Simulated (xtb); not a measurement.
**Frequency calculation of AlH4O4 (charge −1) (part 1 of 2)**

- system: AlH4O4, charge −1, SMILES [OH][Al-]([OH])([OH])[OH]
- method: GFN2-xTB (xtb 6.7.1)

The geometry was optimised with GFN2-xTB.

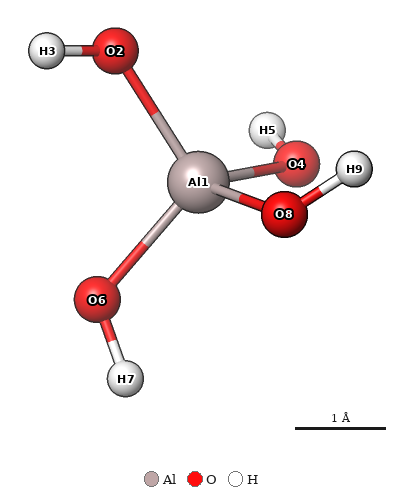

**Figure 1.** The structure as given in the input (ball-and-stick view, seen at a tilt; atoms are numbered from 1 in the order of the input). Sticks mark near contacts. Bond lengths as drawn: Al–O 1.75 Å and H–O 0.95 Å.

**Input (geom.xyz)**
```
9
[Al(OH)4]-
Al    -0.00037    -0.00017     0.00003
O     -0.02825     0.07059     1.74763
H     -0.84815     0.26190     2.18143
O      1.67784     0.00063    -0.49340
H      2.27349     0.60795    -0.07696
O     -0.91480     1.36931    -0.58995
H     -1.15786     1.39259    -1.50506
O     -0.73608    -1.44160    -0.66412
H     -0.26581    -2.26120    -0.59961
```

**File xtb.inp**
```
$hess
   step=0.0002
$end
```

Hardware: 1 thread of Intel Xeon @ 2.50GHz (Skylake/Cascade Lake), 189 GiB of memory available, shared host.

Launched with:
```bash
xtb -I xtb.inp --hess --chrg -1 -P 1 -- geom.xyz > run.log
```

**Output**
```
* xtb version 6.7.1
   ID    Z sym.   atoms
    1   13 Al     1
    2    8 O      2, 4, 6, 8
    3    1 H      3, 5, 7, 9

           -------------------------------------------------
          |                Calculation Setup                |
           -------------------------------------------------

          program call               : xtb -I xtb.inp --hess --chrg -1 -P 1 -- geom.xyz
          coordinate file            : geom.xyz
          omp threads                :                     1

           -------------------------------------------------
          |                 G F N 2 - x T B                 |
           -------------------------------------------------

      * Hamiltonian:
        H0-scaling (s, p, d)           1.850000    2.230000    2.230000
        zeta-weighting                 0.500000
      * Dispersion:
        s8                             2.700000
        a1                             0.520000
        a2                             5.000000
        s9                             5.000000
      * Repulsion:
        kExp                           1.500000    1.000000
        rExp                           1.000000
      * Coulomb:
        alpha                          2.000000
        third order                    shell-resolved
        anisotropic                    true
        a3                             3.000000
        a5                             4.000000
        cn-shift                       1.200000
        cn-exp                         4.000000
        max-rad                        5.000000

          ...................................................
          :                      SETUP                      :
          :.................................................:
          :  # basis functions                  30          :
          :  # atomic orbitals                  29          :
          :  # shells                           15          :
          :  # electrons                        32          :
          :  max. iterations                   250          :
          :  Hamiltonian                  GFN2-xTB          :
          :  restarted?                      false          :
          :  GBSA solvation                  false          :
          :  PC potential                    false          :
          :  electronic temp.          300.0000000     K    :
          :  accuracy                    1.0000000          :
          :  -> integral cutoff          0.2500000E+02      :
          :  -> integral neglect         0.1000000E-07      :
          :  -> SCF convergence          0.1000000E-05 Eh   :
          :  -> wf. convergence          0.1000000E-03 e    :
          :  Broyden damping             0.4000000          :
          :  net charge                         -1          :
          :  unpaired electrons                  0          :
          ...................................................

 iter      E             dE          RMSdq      gap      omega  full diag
   1    -19.8708284 -0.198708E+02  0.726E+00   11.06       0.0  T
   2    -19.8967852 -0.259567E-01  0.391E+00   10.44       1.0  T
   3    -19.9011728 -0.438761E-02  0.116E+00    9.07       1.0  T
   4    -19.9082586 -0.708584E-02  0.579E-01    9.39       1.0  T
   5    -19.9084625 -0.203863E-03  0.198E-01    9.69       1.0  T
   6    -19.9088219 -0.359411E-03  0.936E-02    9.55       1.0  T
   7    -19.9088937 -0.717956E-04  0.123E-02    9.59       2.7  T
   8    -19.9088953 -0.158264E-05  0.269E-03    9.59      12.4  T
   9    -19.9088953 -0.102348E-07  0.166E-03    9.59      20.0  T
  10    -19.9088953 -0.261506E-07  0.504E-04    9.59      66.2  T
  11    -19.9088953 -0.242408E-08  0.120E-04    9.59     277.9  T

   *** convergence criteria satisfied after 11 iterations ***

         #    Occupation            Energy/Eh            Energy/eV
      -------------------------------------------------------------
         1        2.0000           -0.4513224             -12.2811
       ...           ...                  ...                  ...
        10        2.0000           -0.2363911              -6.4325
        11        2.0000           -0.2342908              -6.3754
        12        2.0000           -0.2211304              -6.0173
        13        2.0000           -0.2210795              -6.0159
        14        2.0000           -0.2190079              -5.9595
        15        2.0000           -0.2101862              -5.7195
        16        2.0000           -0.2101512              -5.7185 (HOMO)
        17                          0.1423462               3.8734 (LUMO)
        18                          0.2437790               6.6336
        19                          0.2516285               6.8472
        20                          0.2516507               6.8478
        21                          0.3613556               9.8330
       ...                                ...                  ...
        29                          1.1249963              30.6127
      -------------------------------------------------------------
                  HL-Gap            0.3524974 Eh            9.5919 eV
             Fermi-level           -0.0339025 Eh           -0.9225 eV

 SCC (total)                   0 d,  0 h,  0 min,  0.014 sec
 SCC setup                      ...        0 min,  0.000 sec (  1.640%)
 Dispersion                     ...        0 min,  0.000 sec (  0.605%)
 classical contributions        ...        0 min,  0.000 sec (  0.221%)
 integral evaluation            ...        0 min,  0.002 sec ( 15.020%)
 iterations                     ...        0 min,  0.007 sec ( 49.832%)
 molecular gradient             ...        0 min,  0.004 sec ( 30.393%)
 printout                       ...        0 min,  0.000 sec (  2.077%)

         :::::::::::::::::::::::::::::::::::::::::::::::::::::
         ::                     SUMMARY                     ::
         :::::::::::::::::::::::::::::::::::::::::::::::::::::
         :: total energy             -19.801655608185 Eh    ::
         :: gradient norm              0.000040963942 Eh/a0 ::
         :: HOMO-LUMO gap              9.591942435653 eV    ::
         ::.................................................::
         :: SCC energy               -19.908889490833 Eh    ::
         :: -> isotropic ES            0.321058669549 Eh    ::
         :: -> anisotropic ES         -0.003107127672 Eh    ::
         :: -> anisotropic XC         -0.001051228257 Eh    ::
         :: -> dispersion             -0.004215176236 Eh    ::
         :: repulsion energy           0.107233882648 Eh    ::
         :: add. restraining           0.000000000000 Eh    ::
         :: total charge              -1.000000000000 e     ::
         :::::::::::::::::::::::::::::::::::::::::::::::::::::

           -------------------------------------------------
          |                Numerical Hessian                |
           -------------------------------------------------
step length          :   0.00020
SCC accuracy         :   0.30000
Hessian scale factor :   1.00000
frozen atoms in %    :   0.00000    0
RMS gradient         :   0.00004
estimated CPU  time      0.01 min

writing file <hessian>.

 projected vibrational frequencies (cm⁻¹)
eigval :       -0.00    -0.00    -0.00    -0.00     0.00     0.00
eigval :      152.21   160.74   206.10   215.05   220.28   222.48
eigval :      240.27   276.54   310.44   445.23   469.03   489.15
eigval :      490.93   546.50   660.71   681.53   681.79  3768.37
eigval :     3771.10  3771.35  3775.30
           -------------------------------------------------
          |                Property Printout                |
           -------------------------------------------------

    * Orbital Energies and Occupations

         #    Occupation            Energy/Eh            Energy/eV
      -------------------------------------------------------------
         1        2.0000           -0.4513230             -12.2811
       ...           ...                  ...                  ...
         4        2.0000           -0.4451868             -12.1141
         5        2.0000           -0.3478777              -9.4662
         6        2.0000           -0.3257314              -8.8636
         7        2.0000           -0.3179102              -8.6508
         8        2.0000           -0.3178744              -8.6498
         9        2.0000           -0.2574677              -7.0061
        10        2.0000           -0.2363910              -6.4325
        11        2.0000           -0.2342908              -6.3754
        12        2.0000           -0.2211303              -6.0173
        13        2.0000           -0.2210794              -6.0159
        14        2.0000           -0.2190079              -5.9595
        15        2.0000           -0.2101860              -5.7195
        16        2.0000           -0.2101510              -5.7185 (HOMO)
        17                          0.1423441               3.8734 (LUMO)
        18                          0.2437775               6.6335
        19                          0.2516269               6.8471
        20                          0.2516491               6.8477
        21                          0.3613543               9.8330
        22                          0.3710361              10.0964
        23                          0.3711403              10.0992
        24                          0.4140899              11.2680
        25                          0.4201875              11.4339
        26                          0.5465512              14.8724
        27                          0.9871394              26.8614
       ...                                ...                  ...
        29                          1.1249948              30.6127
      -------------------------------------------------------------
                  HL-Gap            0.3524952 Eh            9.5919 eV
             Fermi-level           -0.0339034 Eh           -0.9226 eV

     #   Z          covCN         q      C6AA      α(0)
     1  13 Al       2.970     0.418    92.302    19.579
     2   8 O        1.540    -0.594    25.103     6.759
     3   1 H        0.816     0.239     0.933     1.516
     4   8 O        1.540    -0.594    25.103     6.759
     5   1 H        0.816     0.239     0.933     1.516
     6   8 O        1.540    -0.594    25.103     6.759
     7   1 H        0.816     0.239     0.933     1.516
     8   8 O        1.540    -0.594    25.103     6.759
     9   1 H        0.816     0.239     0.933     1.516

 Mol. C6AA /au·bohr⁶  :       1079.315144
 Mol. C8AA /au·bohr⁸  :      37199.189538
 Mol. α(0) /au        :         52.679692

Wiberg/Mayer (AO) data.
largest (>0.10) Wiberg bond orders for each atom

 ---------------------------------------------------------------------------
     #   Z sym  total        # sym  WBO       # sym  WBO       # sym  WBO
```
